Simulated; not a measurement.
## Tc(0001) / 6.0 Å vacuum / Tc(0001): current against voltage

Wanted: I(V), the biased transmission and the potential profile of Tc(0001) / 6.0 Å vacuum / Tc(0001).

Calculated with an electronic-structure code; plane-wave DFT, PBE, PAW files; density and current solved under bias between two reservoirs (Landauer), atoms on ideal sites.

**1. Set-up**

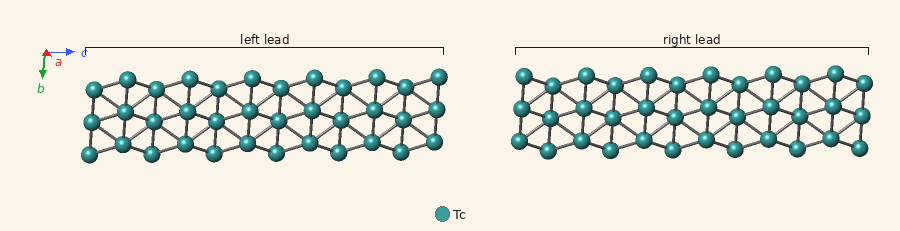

Start, viewed from the side, with the c axis across the page; technetium teal. 1×3×1 cells are drawn.

The cell holds 24 atoms: 24 Tc. Its edges and angles: a = 2.740 Å, b = 2.740 Å, c = 68.378 Å, α = 90.0°, β = 90.0°, γ = 120.0°. It derives from Tc. Regions: left lead, 12 atoms (12 Tc); right lead, 12 atoms (12 Tc). Vacuum lies along c.

**2. Current against voltage**

The density is solved on a 8×8 mesh with one point along the slab's normal, since vacuum closes the cell; the transmission takes a finer 24×24 mesh, because tunnelling weighs small parts of the zone. The current is taken at 300 K, and the energy step of 0.036 eV resolves that Fermi function; the density is filled with the wider smearing of 0.1 eV, which the coarser mesh needs. The outer part of each lead acts as a reservoir.

Contents of input.yaml:

```yaml
crystal:
  lattice:
    - [2.74, 0.0, 0.0]
    - [-1.37, 2.3729096064, 0.0]
    - [0.0, 0.0, 68.378]
  atoms:
    - { symbol: Tc, position: [0.3333333333, 0.6666666667, 0.102372108] }
    - { symbol: Tc, position: [0.6666666667, 0.3333333333, 0.1345315745] }
    - { symbol: Tc, position: [0.3333333333, 0.6666666667, 0.166691041] }
    - { symbol: Tc, position: [0.6666666667, 0.3333333333, 0.1988505075] }
    - { symbol: Tc, position: [0.3333333333, 0.6666666667, 0.231009974] }
    - { symbol: Tc, position: [0.6666666667, 0.3333333333, 0.2631694405] }
    - { symbol: Tc, position: [0.3333333333, 0.6666666667, 0.295328907] }
    - { symbol: Tc, position: [0.6666666667, 0.3333333333, 0.3274883735] }
    - { symbol: Tc, position: [0.3333333333, 0.6666666667, 0.3596478399] }
    - { symbol: Tc, position: [0.6666666667, 0.3333333333, 0.3918073064] }
    - { symbol: Tc, position: [0.3333333333, 0.6666666667, 0.4239667729] }
    - { symbol: Tc, position: [0.6666666667, 0.3333333333, 0.4561262394] }
    - { symbol: Tc, position: [0.6666666667, 0.3333333333, 0.5438737606] }
    - { symbol: Tc, position: [0.3333333333, 0.6666666667, 0.5760332271] }
    - { symbol: Tc, position: [0.6666666667, 0.3333333333, 0.6081926936] }
    - { symbol: Tc, position: [0.3333333333, 0.6666666667, 0.6403521601] }
    - { symbol: Tc, position: [0.6666666667, 0.3333333333, 0.6725116265] }
    - { symbol: Tc, position: [0.3333333333, 0.6666666667, 0.704671093] }
    - { symbol: Tc, position: [0.6666666667, 0.3333333333, 0.7368305595] }
    - { symbol: Tc, position: [0.3333333333, 0.6666666667, 0.768990026] }
    - { symbol: Tc, position: [0.6666666667, 0.3333333333, 0.8011494925] }
    - { symbol: Tc, position: [0.3333333333, 0.6666666667, 0.833308959] }
    - { symbol: Tc, position: [0.6666666667, 0.3333333333, 0.8654684255] }
    - { symbol: Tc, position: [0.3333333333, 0.6666666667, 0.897627892] }
kpoints:
  mp_grid: { grid: [8, 8, 1] }
hamiltonian:
  xc: pbe
scf:
  occupations: { method: fermi_dirac, width: 0.1 }
  max_iter: 80
output:
  current_voltage:
    leads: [[5, 7], [17, 19]]
    bias: [0.3, 0.6, 1.0, 1.5, 2.0]
    kmesh: [24, 24]
    de: 0.036
    electrode_ends: [11, 12]
  write_potential: true
  write_density: true
  volumetric_format: npy
  elf: true
```

Launch:

```sh
$ dft run input.yaml --threads 4 --pin off --max-ram 15360MiB --backend cpu --events-out ev --progress --plain --runs-dir out
```

Numbers of over 12 decimals in the logs are rounded to 6 here.

The log of the run:

```text
Engine: dft, x86_64-unknown-linux-gnu
Pseudopotentials: kind: paw
Pseudopotential: Tc, paw, valence charge 15, recommended cutoff 500 eV (normal), Tc.paw
Functional definition: PBE
  parameter kappa = 0.804
  parameter beta = 0.066725
  exchange = pbe_x(kappa = kappa, mu = beta*pi^2/3)
  correlation = pbe_c(beta = beta)
Crystal: 24 atoms, lattice volume = 444.578 Å³
Basis set: ecut = 500 eV, 10953 PW (Γ)
Bands: 216, of which v1, the nominal top of the filled ones, is band 180 counted from 1 (179 counted from 0)
Symmetry: 12 space group operations
Space group: P-6m2 (ITA 187), of the structure as read, at distance tolerance 7.6e-5 Å
k-points: 10 of 64 (time reversal used)
Non-local potential: Tc, projectors of the file, l = 0: 3, l = 1: 3, l = 2: 2, l = 3: 2
PAW form: soft (Blöchl's): semilocal exchange-correlation on the pseudo side does not see the compensation charge
PAW one-centre angular grid: Tc, 590 points (default); XC on 64 Gauss nodes
Initial density: superposition of atomic densities (neutral atoms: chi_scale 0, normalization atom)
Initial wavefunctions: pseudopotential atomic-orbital guess
Functional: x = pbe(κ = 0.804, μ = 0.219515), c = pbe(β = 0.066725)
SCF iter   1: F=—  HF=-129558.390038 eV  |F-HF|=—  |Δ(HF+E_count)|=         —  Δρ=5.88e-2  dr2=3.62e2  ethr=3.10e-3  ⟨swp⟩=6.8  Hψ=8421  notcnv=0  defer=2
preconditioner: auto → LDOS  [metal: Δε(μ)=0.031 eV  Ē_g=4.615 eV  σ=0.100 eV  W_gap=0.08  n_scr=56 (ndim 8)  ℏωp=22.8 eV  f_vac=0.191  D(μ)=19.87/eV (n_scr^D=198)  β→1.0]
SCF iter   2: F=—  HF=-129551.704769 eV  |F-HF|=—  |Δ(HF+E_count)|=    6.69e0  Δρ=3.45e-2  dr2=8.94e1  ethr=3.10e-3  ⟨swp⟩=3.5  Hψ=5144  notcnv=0  defer=28
SCF iter   3: F=—  HF=-129549.525180 eV  |F-HF|=—  |Δ(HF+E_count)|=    2.18e0  Δρ=7.93e-3  dr2=2.87e0  ethr=3.10e-3  ⟨swp⟩=3.3  Hψ=3475  notcnv=0  defer=28
SCF iter   4: F=—  HF=-129549.446120 eV  |F-HF|=—  |Δ(HF+E_count)|=   7.91e-2  Δρ=2.15e-3  dr2=9.79e-2  ethr=7.98e-4  ⟨swp⟩=2.4  Hψ=3299  notcnv=0  defer=10
SCF iter   5: F=—  HF=-129549.438917 eV  |F-HF|=—  |Δ(HF+E_count)|=   7.20e-3  Δρ=7.21e-4  dr2=2.61e-2  ethr=2.72e-5  ⟨swp⟩=2.1  Hψ=3037  notcnv=0  defer=10
SCF iter   6: F=—  HF=-129549.438702 eV  |F-HF|=—  |Δ(HF+E_count)|=   2.15e-4  Δρ=2.12e-4  dr2=6.21e-4  ethr=7.25e-6  ⟨swp⟩=1.6  Hψ=2331  notcnv=0  defer=10
SCF iter   7: F=—  HF=-129549.438601 eV  |F-HF|=—  |Δ(HF+E_count)|=   1.01e-4  Δρ=5.28e-5  dr2=2.57e-5  ethr=1.72e-7  ⟨swp⟩=2.8  Hψ=3955  notcnv=0  defer=10
SCF iter   8: F=—  HF=-129549.438185 eV  |F-HF|=—  |Δ(HF+E_count)|=   4.17e-4  Δρ=2.05e-5  dr2=4.04e-6  ethr=7.13e-9  ⟨swp⟩=3.0  Hψ=4095  notcnv=0  defer=10
SCF iter   9: F=—  HF=-129549.438184 eV  |F-HF|=—  |Δ(HF+E_count)|=   6.35e-7  Δρ=4.78e-6  dr2=2.98e-7  ethr=1.12e-9  ⟨swp⟩=2.9  Hψ=3512  notcnv=0  defer=10
SCF iter  10: F=-129549.438184 eV  HF=-129549.438184 eV  |F-HF|=8.29e-9  |Δ(HF+E_count)|=   3.75e-8  Δρ=1.32e-6  dr2=1.16e-8  ethr=2.78e-11  ⟨swp⟩=7.3  Hψ=6476  notcnv=0
SCF 1 converged in 10 iterations: F = -129549.438184 eV  dr2 = 1.16e-8
  greatest PAW one-centre occupation: 0.990 electrons in one spin orbital (limit 2), on the Tc atom at site 15 (counted from 0), in its partial waves of l = 0
bias +0 V, iteration  1: dr2 2.39e-1 eV, mean Fermi level 16.2971 eV
bias +0 V, iteration  2: dr2 2.29e-3 eV, mean Fermi level 16.2988 eV
bias +0 V, iteration  3: dr2 8.02e-5 eV, mean Fermi level 16.2989 eV
bias +0 V, iteration  4: dr2 4.37e-6 eV, mean Fermi level 16.2988 eV
bias +0 V, iteration  5: dr2 1.48e-7 eV, mean Fermi level 16.2989 eV
bias +0 V, iteration  6: dr2 1.21e-8 eV, mean Fermi level 16.2989 eV
bias +0.3 V, iteration  1: dr2 3.14e2 eV, mean Fermi level 16.3004 eV
bias +0.3 V, iteration  2: dr2 1.01e1 eV, mean Fermi level 16.2969 eV
bias +0.3 V, iteration  3: dr2 1.77e-1 eV, mean Fermi level 16.2986 eV
bias +0.3 V, iteration  4: dr2 4.28e-4 eV, mean Fermi level 16.2985 eV
bias +0.3 V, iteration  5: dr2 1.17e-5 eV, mean Fermi level 16.2985 eV
bias +0.3 V, iteration  6: dr2 3.27e-7 eV, mean Fermi level 16.2985 eV
bias +0.3 V, iteration  7: dr2 3.86e-8 eV, mean Fermi level 16.2985 eV
bias +0.6 V, iteration  1: dr2 1.11e-1 eV, mean Fermi level 16.2998 eV
bias +0.6 V, iteration  2: dr2 6.25e-3 eV, mean Fermi level 16.3012 eV
bias +0.6 V, iteration  3: dr2 4.75e-4 eV, mean Fermi level 16.3016 eV
bias +0.6 V, iteration  4: dr2 4.70e-6 eV, mean Fermi level 16.3017 eV
bias +0.6 V, iteration  5: dr2 3.65e-6 eV, mean Fermi level 16.3017 eV
bias +0.6 V, iteration  6: dr2 1.13e-7 eV, mean Fermi level 16.3017 eV
bias +0.6 V, iteration  7: dr2 1.25e-8 eV, mean Fermi level 16.3017 eV
bias +1 V, iteration  1: dr2 6.02e-2 eV, mean Fermi level 16.3042 eV
bias +1 V, iteration  2: dr2 4.15e-3 eV, mean Fermi level 16.3044 eV
bias +1 V, iteration  3: dr2 3.60e-4 eV, mean Fermi level 16.3043 eV
bias +1 V, iteration  4: dr2 5.07e-6 eV, mean Fermi level 16.3043 eV
bias +1 V, iteration  5: dr2 7.87e-7 eV, mean Fermi level 16.3043 eV
bias +1 V, iteration  6: dr2 1.24e-7 eV, mean Fermi level 16.3043 eV
bias +1 V, iteration  7: dr2 2.90e-9 eV, mean Fermi level 16.3043 eV
bias +1.5 V, iteration  1: dr2 7.58e-2 eV, mean Fermi level 16.3057 eV
bias +1.5 V, iteration  2: dr2 3.97e-3 eV, mean Fermi level 16.3039 eV
bias +1.5 V, iteration  3: dr2 8.55e-4 eV, mean Fermi level 16.3034 eV
bias +1.5 V, iteration  4: dr2 2.53e-5 eV, mean Fermi level 16.3031 eV
bias +1.5 V, iteration  5: dr2 4.28e-6 eV, mean Fermi level 16.3031 eV
bias +1.5 V, iteration  6: dr2 2.58e-7 eV, mean Fermi level 16.3031 eV
bias +1.5 V, iteration  7: dr2 2.21e-8 eV, mean Fermi level 16.3031 eV
bias +2 V, iteration  1: dr2 4.64e-2 eV, mean Fermi level 16.3036 eV
bias +2 V, iteration  2: dr2 2.47e-3 eV, mean Fermi level 16.3025 eV
bias +2 V, iteration  3: dr2 6.19e-4 eV, mean Fermi level 16.3024 eV
bias +2 V, iteration  4: dr2 3.79e-5 eV, mean Fermi level 16.3023 eV
bias +2 V, iteration  5: dr2 1.90e-6 eV, mean Fermi level 16.3024 eV
bias +2 V, iteration  6: dr2 1.37e-7 eV, mean Fermi level 16.3024 eV
bias +2 V, iteration  7: dr2 2.38e-8 eV, mean Fermi level 16.3024 eV
transmission: 286 of 2745 steps passed
transmission: 556 of 2745 steps passed
[...]
transmission: 2745 of 2745 steps passed
WARN: The output density's exchange-correlation potential varies sharply where the density is thin. Do not read a vacuum level from v_tot or v_xc, or from such a field of the output density. On a cell that repeats whose density bears no net charge and no dipole along the vacuum's axis use v_es (v_loc + v_h of the components); under efield.dipole_correction with no amplitude use v_es + v_field, which holds any externa [...]
SCF converged after 10 iterations
Free energy (F): -129549.438184 eV
Harris-Foulkes:  -129549.438184 eV  (|F-HF|=8.29e-9)
Internal energy: -129548.649782 eV  (E = F + TS)
E sigma→0 (E₀):  -129549.043983 eV
Entropy (-TS):   -0.788402 eV (-32.850 meV/atom)
Fermi energy:    16.291874 eV
--- Per-component energies (eV) ---
  E_band       = -3351.865616
  E_kinetic    = 14963.395134
  E_local      = -510997.387458  (includes V_loc(G=0)·N_el)
  E_nonlocal   = 6865.848511
  E_hartree    = 247888.583707
  E_xc         = -5743.804809
  E_vxc        = -7073.376211  (∫ρ·V_xc dr)
  E_paw        = -78678.331969  (= ΣΔE_a)
  E_vpaw       = -2887.528730  (= ΣTr[D̂ρ^β])
  E_aug_tail   = -0.000710  (compensation charges beyond the density's cutoff)
  E_ewald      = 196153.047814
  E_smearing   = -0.788402  (= −TS)
  E_closure    = 0.000000  (closes the sum)
  Σ components = -129549.438184   (vs F -129549.438184, Δ=0.00e0)
--- Band table (eV; the first three rows and the last of 10) ---
  k-point 0: bands = [... 176 lower, 15.2909, 15.2909, 15.2909, 15.2909, 15.3967, 15.3967, 15.3967, 15.3967, ... 32 higher]
  k-point 1: bands = [... 176 lower, 15.4411, 15.4411, 15.4790, 15.4791, 15.5393, 15.5759, 15.5759, 15.5813, ... 32 higher]
  k-point 2: bands = [... 176 lower, 15.7546, 15.7547, 15.8504, 15.8504, 16.0888, 16.0888, 16.3263, 16.3263, ... 32 higher]
  k-point 9: bands = [... 176 lower, 16.1507, 16.1509, 16.2508, 16.2511, 16.4263, 16.4267, 16.7502, 16.7508, ... 32 higher]
--- Current–voltage curve ---
  leads      : [5, 7] from 7.00 to 31.19 and [17, 19] from 37.19 to 61.38 Å, reservoirs outside 22.39 and 45.99
  electrodes : end at 31.19 and 37.19 Å
  density    : 389 bands, filled at a thermal energy of 1.000e-1 eV; current at 300 K
  bias (V)   current (A)   every other point   every other energy   edges, levels   drop (V)   electrons moved   misfit (meV)   iterations
        +0      0.0000e0            0.0000e0             0.0000e0        0.0000e0     +0.000            0.00e0           56.0   6
      +0.3     5.8755e-7           5.7935e-7            5.9915e-7       1.0362e-8     +0.291           3.47e-3           56.8   7
      +0.6     1.2883e-6           1.2088e-6            1.2997e-6       7.5746e-9     +0.584           6.31e-3           62.2   7
        +1     2.1739e-6           1.8489e-6            2.1732e-6       1.6918e-8     +0.977           1.13e-2           63.4   7
      +1.5     3.0697e-6           2.8907e-6            3.0917e-6       1.0963e-7     +1.470           1.79e-2           63.5   7
        +2     3.6179e-6           3.3352e-6            3.6093e-6       1.3542e-7     +1.964           2.48e-2           62.9   7
  At 0 V the conductance is 4.2757e-6 S, 6.5762e13 S/m².
```

Elapsed: 19 min, on 4 threads of Intel Xeon 6975P-C (Granite Rapids), shared host; peak memory 5.7 GiB.

This step gave:

```yaml
free_energy: -129549.4382 eV
energy_at_zero_smearing: -129549.0440 eV
fermi_energy: 16.29 eV
conductance_at_0_v: 6.58e13 S/m²
conductance_at_0_v_per_cell: 0.05518 G₀
current_at_0p3_v: 5.88e-7 A
voltage_drop_at_0p3_v: 0.2910 V
current_at_0p6_v: 1.29e-6 A
voltage_drop_at_0p6_v: 0.5837 V
current_at_1_v: 2.17e-6 A
voltage_drop_at_1_v: 0.9769 V
current_at_1p5_v: 3.07e-6 A
voltage_drop_at_1p5_v: 1.470 V
current_at_2_v: 3.62e-6 A
voltage_drop_at_2_v: 1.964 V
cell_area: 6.502 Å²
```

Cell area 6.502 Å². The current through one cell, I by bias:

| bias (V) | current through one cell, I (μA) |
| --- | --- |
| 0.000 | 0 |
| 0.300 | 0.588 |
| 0.600 | 1.29 |
| 1.000 | 2.17 |
| 1.500 | 3.07 |
| 2.000 | 3.62 |

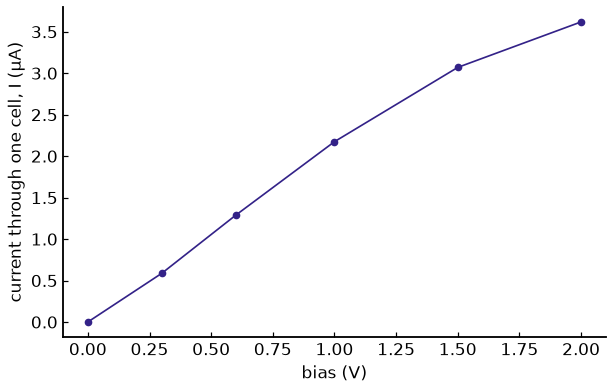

Current through one cell, I against bias.

Curves for up to five of the biases; the window between the two Fermi levels is ±V/2. The transmission per spin, zone mean by energy, zero at the mean Fermi level; read off at these points:

| energy (eV) | 0 V | 0.3 V | 0.6 V | 1.5 V | 2 V |
| --- | --- | --- | --- | --- | --- |
| -1.20 | - | - | - | - | 0.0147 |
| -1.00 | - | - | - | 0.0247 | 0.0155 |
| -0.80 | - | - | - | 0.0121 | 0.0166 |
| -0.60 | - | - | - | 0.0205 | 0.0228 |
| -0.40 | - | 0.0240 | 0.0166 | 0.0176 | 0.0260 |
| -0.20 | 0.0430 | 0.0179 | 0.0418 | 0.0268 | 0.0204 |
| -0.07 | 0.0256 | 0.0375 | 0.0186 | 0.0229 | 0.0252 |
| -0.04 | 0.0386 | 0.0281 | 0.0351 | 0.0223 | 0.0295 |
| 0.00 | 0.0662 | 0.0292 | 0.0267 | 0.0234 | 0.0260 |
| 0.04 | 0.0677 | 0.0168 | 0.0183 | 0.0224 | 0.0211 |
| 0.11 | 0.0593 | 0.0245 | 0.0238 | 0.0301 | 0.0193 |
| 0.20 | 0.0296 | 0.0192 | 0.0248 | 0.0512 | 0.0158 |
| 0.25 | 0.0422 | 0.0209 | 0.0260 | 0.0452 | 0.0170 |
| 0.40 | - | 0.0283 | 0.0260 | 0.0403 | 0.0461 |
| 0.60 | - | - | - | 0.0151 | 0.0274 |
| 0.80 | - | - | - | 0.0225 | 0.0142 |
| 1.00 | - | - | - | 0.0284 | 0.0252 |
| 1.20 | - | - | - | - | 0.0176 |

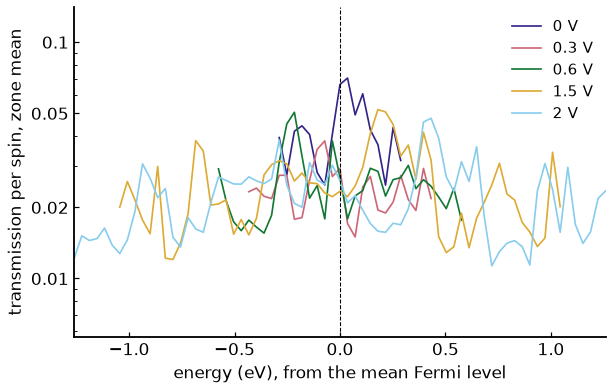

Transmission per spin, zone mean, plotted against energy.

Table of open channels of the leads at 0 V, zone mean by energy, zero at the Fermi level:

| energy (eV) | channels left | channels right |
| --- | --- | --- |
| -0.288 | 1.58 | 1.58 |
| -0.252 | 1.52 | 1.52 |
| -0.216 | 1.51 | 1.51 |
| -0.180 | 1.49 | 1.49 |
| -0.144 | 1.52 | 1.52 |
| -0.108 | 1.52 | 1.52 |
| -0.072 | 1.46 | 1.46 |
| -0.036 | 1.45 | 1.45 |
| 0.000 | 1.42 | 1.42 |
| 0.036 | 1.46 | 1.46 |
| 0.072 | 1.44 | 1.44 |
| 0.108 | 1.47 | 1.47 |
| 0.144 | 1.53 | 1.53 |
| 0.180 | 1.47 | 1.47 |
| 0.216 | 1.39 | 1.39 |
| 0.252 | 1.49 | 1.49 |
| 0.288 | 1.46 | 1.46 |

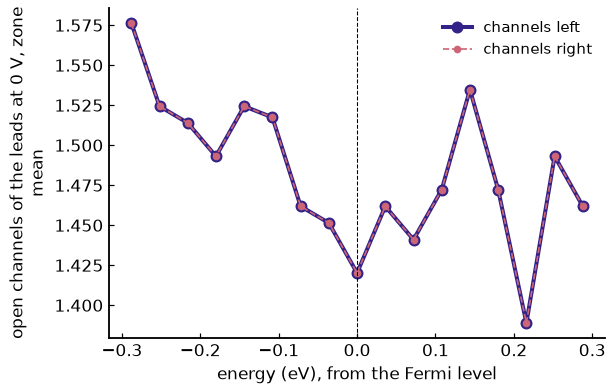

Open channels of the leads at 0 V, zone mean, plotted against energy.

Table of Hartree potential energy less that at 0 V, planar mean by z:

```
z (Å)  0.3 V (eV)  0.6 V (eV)  1 V (eV)  1.5 V (eV)  2 V (eV)
   10       0.150       0.303     0.506       0.754      1.00
   20       0.146       0.298     0.497       0.742     0.989
   30       0.142       0.280     0.471       0.715     0.959
   40      -0.142      -0.285    -0.484      -0.729    -0.976
   50      -0.148      -0.293    -0.489      -0.738    -0.988
   60      -0.151      -0.297    -0.494      -0.745    -0.996
```

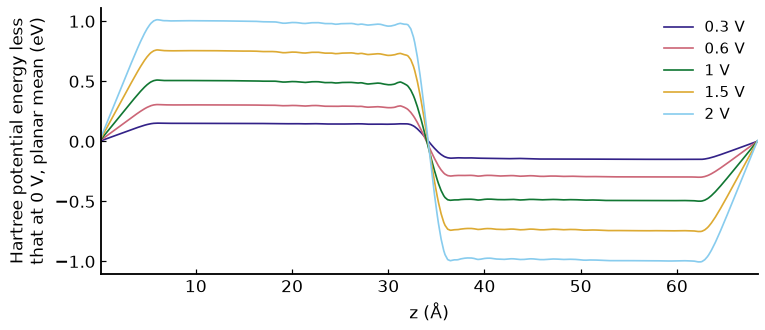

Hartree potential energy less that at 0 V, planar mean, plotted against z.

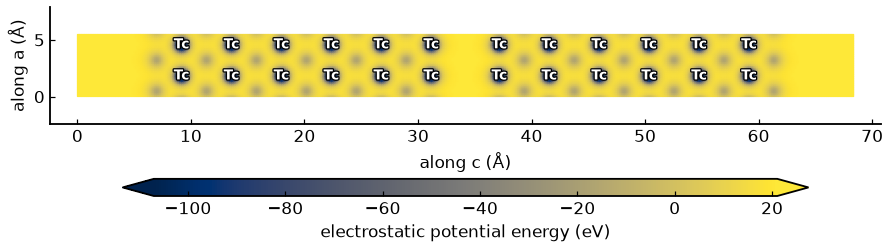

Electrostatic potential energy in the ca plane at fractional y = 0.333, with atoms of Tc within 0.2 Å of it. With pseudopotentials it is smooth inside the atoms' cores, unlike the true potential.

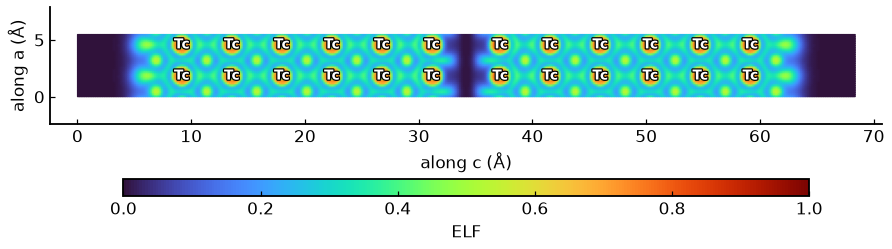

ELF in the ca plane at fractional y = 0.333, with atoms of Tc within 0.2 Å of it. It is the smooth field of the valence electrons, not physical close to the nuclei.

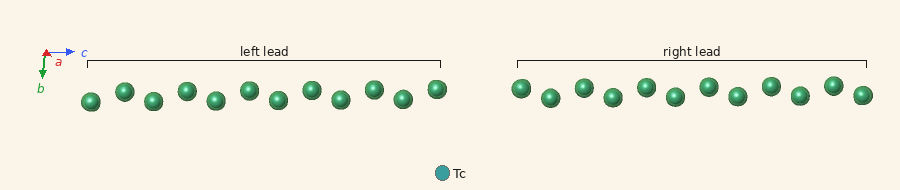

Surface of ELF = 0.68.

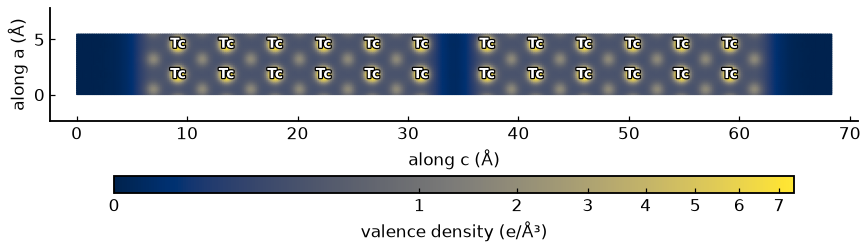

Valence density in the ca plane at fractional y = 0.333, with atoms of Tc within 0.2 Å of it. It is the smooth field of the valence electrons, not physical close to the nuclei. The colour scale is stretched toward low values.

The biased cycles converged, and the potential of a lead differs from one period to the next by at most 64 meV, more than the few hundredths of an eV wanted.

By hand: at 2 V the transmission averages 0.0235 per spin between −V/2 and V/2, so I ≈ G0 T V = 7.748×10⁻⁵ S × 0.0235 × 2 V = 3.6e-6 A, against 3.6e-6 A from the program's sum.

**3. Slope of the curve**

This step: plane-wave DFT, PBE, PAW files; density and current solved under bias between two reservoirs (Landauer), differences of the sweep.

Table of dI/dV by differences by bias:

```
bias (V)  dI/dV by differences (G0 a cell)
   0.150                            0.0253
   0.450                            0.0301
   0.800                            0.0286
   1.250                            0.0231
   1.750                            0.0142
```

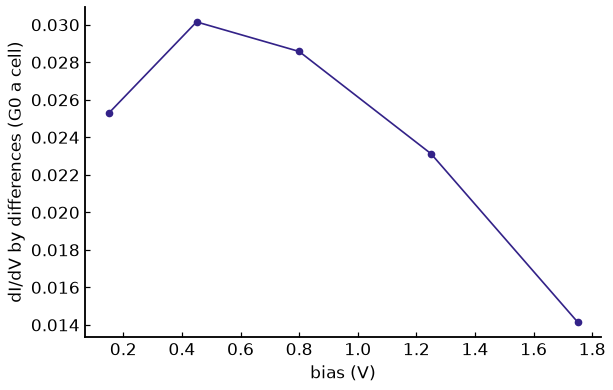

dI/dV by differences, plotted against bias.

(Continued in part 2 of 2.)

[Logs are printed without paths, hosts, clocks, repeated set-up lines and the standing remarks that a program may print on its own settings, such as how far it seeks lower states.]

[Hosts, paths, dates, database ids (printed as entryN), source tags and the programs' standing remarks are cut or masked in the printed files.]
